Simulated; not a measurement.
# Neighbours in PtC, shell by shell

PtC (space group F4̄3m, No. 216), with a = 4.669 Å. The picture shows the structure after relaxing cell and atoms with PBEsol.

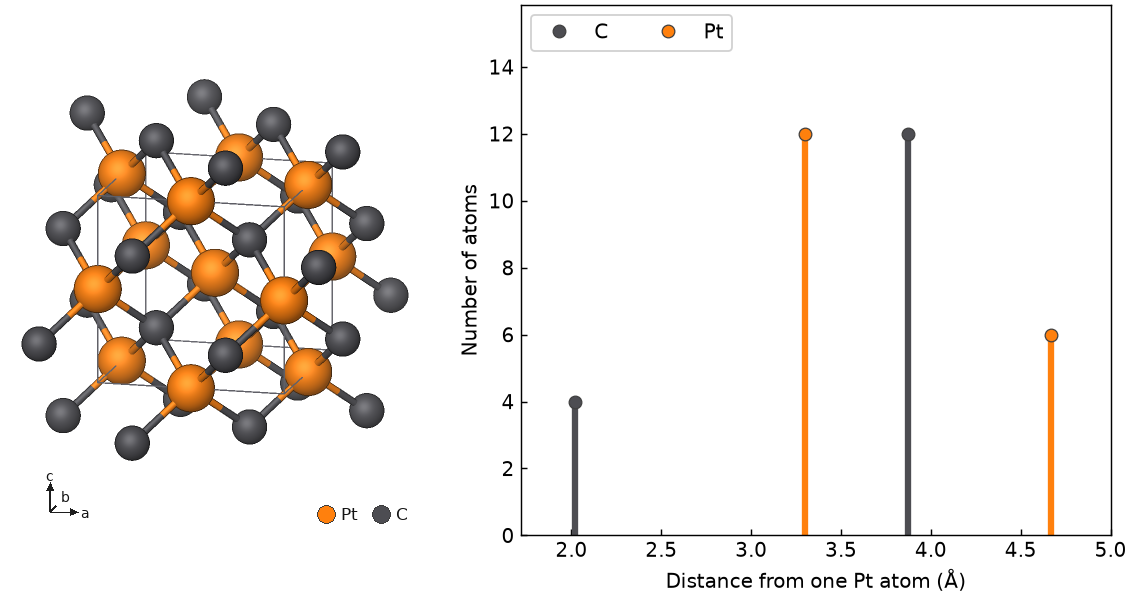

Counting outward from one Pt, the atoms come in shells: 4 C at 2.02 Å, 12 Pt at 3.30 Å, 12 C at 3.87 Å and 6 Pt at 4.67 Å. A pair distribution function has its peaks at these distances, each broadened by the atoms' motion. The nearest other Pt atoms lie 3.30 Å away, 1.63 times as far as the first shell.

| distance (Å) | element | atoms |
| --- | --- | --- |
| 2.022 | C | 4 |
| 3.302 | Pt | 12 |
| 3.871 | C | 12 |
| 4.669 | Pt | 6 |

The structure was constructed for the calculation and doesn't come from an experiment.

The run (cell relaxation, PBEsol, PtC, 2 atoms, k-mesh 14×14×14, cutoff 420 eV) took 2.5 s on 4 threads of Arm Neoverse V2, shared host.
